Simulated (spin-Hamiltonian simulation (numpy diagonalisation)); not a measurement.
# Energy levels of a nitrogen-centred radical in a magnetic field

Levels of a spin Hamiltonian for a nitrogen-centred radical with the field along z. Spin S = 1/2; g = 2.0053, 2.0041 and 2.0022 along x, y and z; A(¹⁴N) = 19.5, 19.6 and 115 MHz along x, y and z.

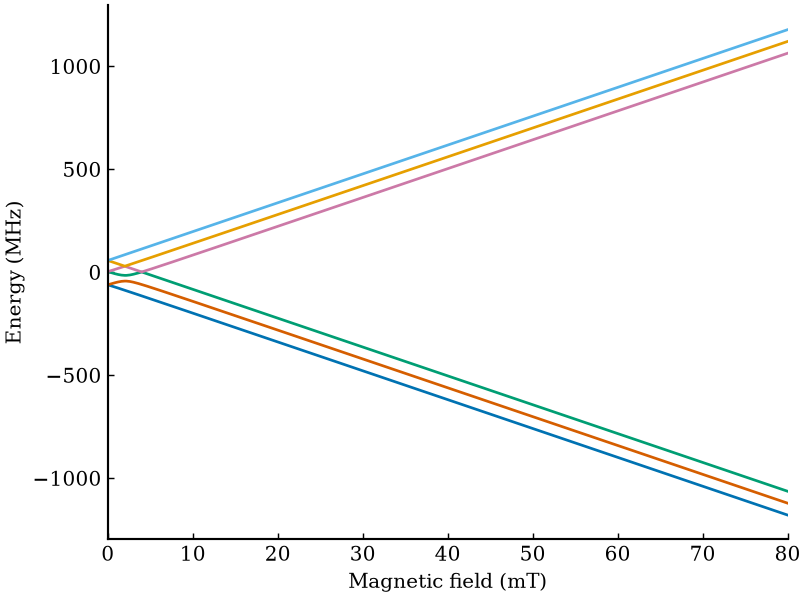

The diagram has 6 levels: 2S + 1 = 2 for the electron spin times 2I + 1 = 3 for the ¹⁴N nucleus. At zero field they fall into three groups between 0 and 118 MHz above the lowest. The splitting comes from the hyperfine coupling alone. Towards strong fields the slopes approach ±g μ_B/2h = ±14.0 GHz/T. Within each bundle neighbouring levels end up about |A|/2 = 57.5 MHz apart, with A the hyperfine coupling along z.

Unless a measurement is named, the values are calculated.
